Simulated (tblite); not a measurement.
Geometry relaxation of C$_{4}$H$_{9}$FNSi$_{2}$ (part 1 of 2)

C$_{4}$H$_{9}$FNSi$_{2}$, multiplicity 2, computed with GFN2-xTB geometry optimisation, gas phase (tblite 0.8.0).

It belongs to a series of runs on one base structure; here: H removed from N.

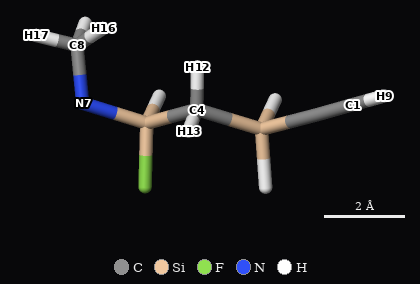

Figure 1. The structure as given in the input (stick view, seen at a tilt; atoms are numbered from 1 in the order of the input).

The input
```
{"job": {"kind": "relax", "xc": "GFN2-xTB", "basis": "xTB"}, "charge": 0, "multiplicity": 2}
C     -4.192300     1.218600     0.149300
C     -3.266300     0.482600     0.056200
Si    -1.767200    -0.690100    -0.064200
C     -0.210200     0.277600    -0.242900
Si     1.154400    -0.967000    -0.278200
F      0.982700    -1.860800    -1.609300
N      2.725400    -0.173300    -0.370900
C      3.072000     0.577700     0.837100
H     -5.025700     1.881800     0.225000
H     -2.053600    -1.576500    -1.224800
H     -1.803900    -1.528900     1.160000
H     -0.093500     0.949600     0.614700
H     -0.225000     0.882700    -1.132500
H      1.140700    -1.859200     0.898700
H      3.091500    -0.033600     1.743200
H      2.393400     1.422200     1.035900
H      4.070600     1.008700     0.739100
```

The first line tells a small driver script what to run in tblite; the rest is the geometry in Å.

Hardware: 1 CPU thread, shared host.

Launch command:
```bash
OMP_NUM_THREADS=1 python <driver script> task.json out
```

Output
```
step      E/eV     max force
  0    -657.70694    2.811
  1    -657.82271    5.870
  2    -658.02090    0.971
  3    -658.05232    0.386
  4    -658.06706    0.285
  5    -658.08071    0.263
  6    -658.09130    0.263
  7    -658.10102    0.308
  8    -658.11084    0.333
  9    -658.12541    0.405
 10    -658.14453    0.436
 11    -658.16516    0.357
 12    -658.18160    0.320
 13    -658.19156    0.284
 14    -658.19906    0.206
 15    -658.20644    0.197
 16    -658.21081    0.147
 17    -658.21320    0.132
 18    -658.21520    0.131
 19    -658.21784    0.146
 20    -658.22084    0.167
 21    -658.22331    0.129
 22    -658.22483    0.098
 23    -658.22595    0.107
 24    -658.22726    0.101
 25    -658.22867    0.106
 26    -658.22987    0.100
 27    -658.23082    0.081
 28    -658.23176    0.086
 29    -658.23278    0.078
 30    -658.23375    0.098
 31    -658.23455    0.076
 32    -658.23524    0.060
 33    -658.23589    0.062
 34    -658.23641    0.049
 35    -658.23679    0.044
 36    -658.23714    0.053
 37    -658.23755    0.054
 38    -658.23796    0.049
 39    -658.23823    0.032
 40    -658.23841    0.032
 41    -658.23865    0.040
 42    -658.23911    0.066
 43    -658.23995    0.102
 44    -658.24099    0.100
 45    -658.24177    0.066
 46    -658.24223    0.053
 47    -658.24257    0.054
 48    -658.24300    0.073
 49    -658.24352    0.067
 50    -658.24392    0.038
 51    -658.24417    0.040
 52    -658.24439    0.046
 53    -658.24470    0.061
 54    -658.24508    0.056
 55    -658.24541    0.037
 56    -658.24564    0.032
 57    -658.24581    0.031
 58    -658.24602    0.037
 59    -658.24626    0.038
 60    -658.24647    0.035
 61    -658.24666    0.033
 62    -658.24685    0.035
 63    -658.24711    0.035
 64    -658.24739    0.033
 65    -658.24759    0.027
 66    -658.24771    0.027
 67    -658.24783    0.032
 68    -658.24805    0.039
 69    -658.24838    0.044
 70    -658.24876    0.048
 71    -658.24909    0.046
 72    -658.24940    0.043
 73    -658.24980    0.060
 74    -658.25038    0.070
 75    -658.25100    0.053
 76    -658.25145    0.057
 77    -658.25171    0.044
 78    -658.25196    0.046
 79    -658.25243    0.059
 80    -658.25305    0.054
 81    -658.25355    0.048
 82    -658.25393    0.052
 83    -658.25435    0.048
 84    -658.25496    0.056
 85    -658.25557    0.059
 86    -658.25605    0.044
 87    -658.25630    0.033
 88    -658.25650    0.033
 89    -658.25674    0.037
 90    -658.25713    0.041
 91    -658.25744    0.038
 92    -658.25764    0.033
 93    -658.25783    0.037
 94    -658.25810    0.049
 95    -658.25848    0.045
 96    -658.25882    0.032
 97    -658.25902    0.031
 98    -658.25913    0.030
 99    -658.25922    0.027
100    -658.25937    0.022
101    -658.25949    0.025
102    -658.25960    0.024
103    -658.25965    0.020
104    -658.25969    0.017
105    -658.25973    0.028
106    -658.25979    0.023
107    -658.25984    0.018
108    -658.25988    0.010
109    -658.25989    0.010
110    -658.25990    0.011
111    -658.25992    0.012
112    -658.25994    0.012
113    -658.25997    0.012
114    -658.25999    0.015
115    -658.26002    0.016
116    -658.26006    0.015
117    -658.26008    0.009
```

Trajectory as extended XYZ (Å, eV, eV/Å), 13 of the 118 frames kept, from step=0 to step=117
```
17
Properties=species:S:1:pos:R:3:forces:R:3 step=0 energy=-657.70694
C    -4.1923    1.2186    0.1493   -1.6920   1.3850   0.1590
C    -3.2663    0.4826    0.0562    2.2210  -1.5680  -0.1590
Si   -1.7672   -0.6901   -0.0642   -2.5910  -0.5540  -0.0130
C    -0.2102    0.2776   -0.2429   -0.0220   1.0110   0.4820
Si    1.1544   -0.9670   -0.2782    2.7960  -0.2740  -0.0940
F     0.9827   -1.8608   -1.6093    0.0400   0.1000   0.2150
N     2.7254   -0.1733   -0.3709   -1.3880   0.3620   1.9250
C     3.0720    0.5777    0.8371    0.2470  -0.3010  -1.0330
H    -5.0257    1.8818    0.2250    0.3850  -0.3440  -0.0390
H    -2.0536   -1.5765   -1.2248    0.1530   0.2680   0.2300
H    -1.8039   -1.5289    1.1600    0.0880   0.2200  -0.1280
H    -0.0935    0.9496    0.6147    0.0810  -0.0520  -0.2080
H    -0.2250    0.8827   -1.1325    0.0620   0.2400  -0.3050
H     1.1407   -1.8592    0.8987   -0.1670   0.0530  -0.3700
H     3.0915   -0.0336    1.7432   -0.2110  -0.1780  -0.1190
H     2.3934    1.4222    1.0359   -0.0390  -0.3010  -0.2290
H     4.0706    1.0087    0.7391    0.0370  -0.0670  -0.3140
17
Properties=species:S:1:pos:R:3:forces:R:3 step=10 energy=-658.14453
C    -4.1964    1.2345    0.1475   -0.1860   0.1510   0.0220
C    -3.2532    0.4918    0.0679    0.0360  -0.0970  -0.0530
Si   -1.8661   -0.7409   -0.0782   -0.1650   0.1990   0.0660
C    -0.2424    0.2408   -0.2218   -0.0840  -0.1580  -0.0640
Si    1.2248   -0.9829   -0.2370   -0.0150  -0.3540   0.0450
F     1.0838   -1.8356   -1.5903    0.0490   0.0000  -0.1260
N     2.6188   -0.0621   -0.2799    0.0460  -0.0480   0.1220
C     3.1224    0.6022    0.8486   -0.0540   0.1640   0.1750
H    -5.0268    1.8923    0.2241    0.2910  -0.1910  -0.0220
H    -2.0702   -1.5694   -1.2709   -0.0230   0.0240   0.0870
H    -1.8278   -1.4940    1.1871   -0.0680  -0.0310  -0.0800
H    -0.0979    0.9291    0.5974   -0.0750   0.1320   0.2760
H    -0.2151    0.8385   -1.1232   -0.0150   0.0470  -0.2220
H     1.0366   -1.9766    0.8191   -0.0100   0.0040  -0.0500
H     3.1276   -0.0095    1.7746    0.1390   0.2190  -0.3510
H     2.4526    1.4582    1.0475    0.3060   0.0020   0.0700
H     4.1223    0.9958    0.6241   -0.1730  -0.0640   0.1040
17
Properties=species:S:1:pos:R:3:forces:R:3 step=20 energy=-658.22084
C    -4.2063    1.2566    0.1456   -0.0190   0.0320  -0.0090
C    -3.2814    0.4939    0.0461    0.0180  -0.0090   0.0060
Si   -1.9060   -0.7472   -0.0756   -0.1510   0.0720  -0.0010
C    -0.2593    0.1862   -0.2163   -0.1310   0.0370   0.0170
Si    1.2138   -1.0464   -0.2048    0.0690  -0.0160   0.0300
F     1.2134   -1.7949   -1.6294   -0.0160   0.0290  -0.0240
N     2.5236   -0.0179   -0.1766    0.0580   0.0190  -0.0060
C     3.1570    0.6605    0.8702    0.0400   0.0510   0.0330
H    -5.0163    1.9286    0.2265    0.0950  -0.0580  -0.0110
H    -2.1252   -1.5682   -1.2646   -0.0250  -0.0530  -0.0140
H    -1.9182   -1.5130    1.1793   -0.0290  -0.0320  -0.0240
H    -0.1509    0.8890    0.6056    0.0310   0.0080   0.0340
H    -0.2051    0.7663   -1.1337   -0.0120  -0.0060  -0.0300
H     0.9455   -2.1234    0.7384    0.0360  -0.0270   0.0210
H     3.2504    0.0717    1.7925    0.0390   0.0900  -0.0410
H     2.6126    1.5871    1.1107    0.0090  -0.0840  -0.0160
H     4.1454    0.9832    0.5225   -0.0130  -0.0540   0.0340
17
Properties=species:S:1:pos:R:3:forces:R:3 step=29 energy=-658.23278
C    -4.2073    1.2753    0.1369    0.0170  -0.0010   0.0020
C    -3.2945    0.4981    0.0392    0.0130  -0.0110  -0.0100
Si   -1.9375   -0.7616   -0.0847   -0.0530   0.0260   0.0160
C    -0.2820    0.1682   -0.2045   -0.0740   0.0220   0.0090
Si    1.2150   -1.0381   -0.1911    0.0710  -0.0010  -0.0020
F     1.2150   -1.7433   -1.6387   -0.0030  -0.0030  -0.0120
N     2.5399   -0.0277   -0.1470    0.0420   0.0140  -0.0010
C     3.1894    0.6743    0.8735    0.0220  -0.0020   0.0150
H    -5.0056    1.9580    0.2237    0.0490  -0.0190  -0.0140
H    -2.1681   -1.6043   -1.2589    0.0030   0.0250  -0.0320
H    -1.9776   -1.5548    1.1512   -0.0020  -0.0060   0.0330
H    -0.1660    0.8785    0.6121   -0.0580  -0.0250   0.0060
H    -0.2283    0.7417   -1.1282   -0.0060  -0.0080   0.0090
H     0.9821   -2.1429    0.7289    0.0000  -0.0060   0.0210
H     3.3018    0.1155    1.8107   -0.0200  -0.0150  -0.0090
H     2.6383    1.5981    1.1028    0.0580  -0.0140  -0.0310
H     4.1785    0.9770    0.5103   -0.0580   0.0240   0.0000
17
Properties=species:S:1:pos:R:3:forces:R:3 step=39 energy=-658.23823
C    -4.1926    1.2866    0.1300    0.0100  -0.0020  -0.0080
C    -3.2972    0.4901    0.0314   -0.0060  -0.0120   0.0140
Si   -1.9609   -0.7898   -0.0832   -0.0010   0.0120  -0.0130
C    -0.3071    0.1453   -0.1899   -0.0230   0.0200   0.0110
Si    1.2218   -1.0224   -0.1851    0.0200  -0.0020  -0.0010
F     1.2165   -1.7138   -1.6402    0.0040  -0.0120  -0.0020
N     2.5611   -0.0286   -0.1425   -0.0110   0.0250  -0.0010
C     3.2135    0.6807    0.8703    0.0000   0.0010   0.0030
H    -4.9769    1.9843    0.2107    0.0160   0.0110  -0.0070
H    -2.1911   -1.6001   -1.2800    0.0040  -0.0170   0.0000
H    -2.0160   -1.5811    1.1553    0.0010  -0.0090  -0.0220
H    -0.2238    0.8548    0.6311    0.0190  -0.0070   0.0080
H    -0.2554    0.7232   -1.1113   -0.0210   0.0120   0.0170
H     1.0113   -2.1358    0.7308    0.0000  -0.0060   0.0220
H     3.3196    0.1302    1.8128   -0.0030  -0.0170  -0.0050
H     2.6677    1.6086    1.0900    0.0160   0.0100  -0.0130
H     4.2024    0.9800    0.5062   -0.0230  -0.0060  -0.0050
17
Properties=species:S:1:pos:R:3:forces:R:3 step=49 energy=-658.24352
C    -4.1599    1.3041    0.1104    0.0150  -0.0040   0.0000
C    -3.3096    0.4573    0.0352    0.0140   0.0190  -0.0130
Si   -1.9808   -0.8286   -0.0898    0.0160   0.0080  -0.0070
C    -0.3363    0.1292   -0.1599   -0.0480   0.0430   0.0170
Si    1.2147   -1.0029   -0.1794    0.0570  -0.0020  -0.0040
F     1.2249   -1.7142   -1.6244   -0.0300  -0.0090  -0.0100
N     2.5352    0.0184   -0.1603    0.0040   0.0270   0.0250
C     3.2213    0.6907    0.8551    0.0160   0.0230  -0.0030
H    -4.9076    2.0416    0.1779   -0.0140   0.0030   0.0020
H    -2.1955   -1.6150   -1.3053    0.0070  -0.0110  -0.0020
H    -2.0476   -1.6484    1.1275    0.0070  -0.0170  -0.0020
H    -0.2609    0.8104    0.6859   -0.0160  -0.0080   0.0140
H    -0.3053    0.7463   -1.0567    0.0200  -0.0110   0.0030
H     1.0473   -2.1032    0.7600   -0.0130  -0.0330   0.0170
H     3.3145    0.1289    1.7928   -0.0060   0.0000  -0.0220
H     2.7204    1.6420    1.0833   -0.0050  -0.0070  -0.0150
H     4.2183    0.9555    0.4841   -0.0230  -0.0210  -0.0010
17
Properties=species:S:1:pos:R:3:forces:R:3 step=58 energy=-658.24602
C    -4.1376    1.3146    0.1008    0.0080  -0.0170  -0.0090
C    -3.2975    0.4577    0.0231   -0.0060  -0.0070   0.0030
Si   -1.9829   -0.8445   -0.0968    0.0120  -0.0070  -0.0090
C    -0.3458    0.1255   -0.1345   -0.0270   0.0240   0.0080
Si    1.2136   -0.9973   -0.1676    0.0120   0.0050  -0.0040
F     1.1956   -1.7136   -1.6103   -0.0090  -0.0010  -0.0150
N     2.5143    0.0489   -0.1721   -0.0010  -0.0080   0.0280
C     3.2206    0.6997    0.8447    0.0070   0.0070  -0.0050
H    -4.8801    2.0583    0.1648    0.0060  -0.0030   0.0040
H    -2.1863   -1.6289   -1.3154    0.0040   0.0120  -0.0160
H    -2.0537   -1.6890    1.1039   -0.0110   0.0160   0.0060
H    -0.2894    0.7914    0.7246    0.0170  -0.0040   0.0040
H    -0.3072    0.7556   -1.0216    0.0050   0.0050   0.0120
H     1.0567   -2.0997    0.7715    0.0020  -0.0230   0.0210
H     3.3064    0.1309    1.7784   -0.0090   0.0170  -0.0090
H     2.7443    1.6634    1.0736    0.0120  -0.0150  -0.0100
H     4.2222    0.9390    0.4694   -0.0200  -0.0020  -0.0090
```

Run time: the GFN2-xTB geometry optimisation behind this (17 atoms in its input) took 1.6 s on one thread of Arm Neoverse N1, with a peak memory of 0.18 GiB. The machine was shared with other jobs, which can slow a run.
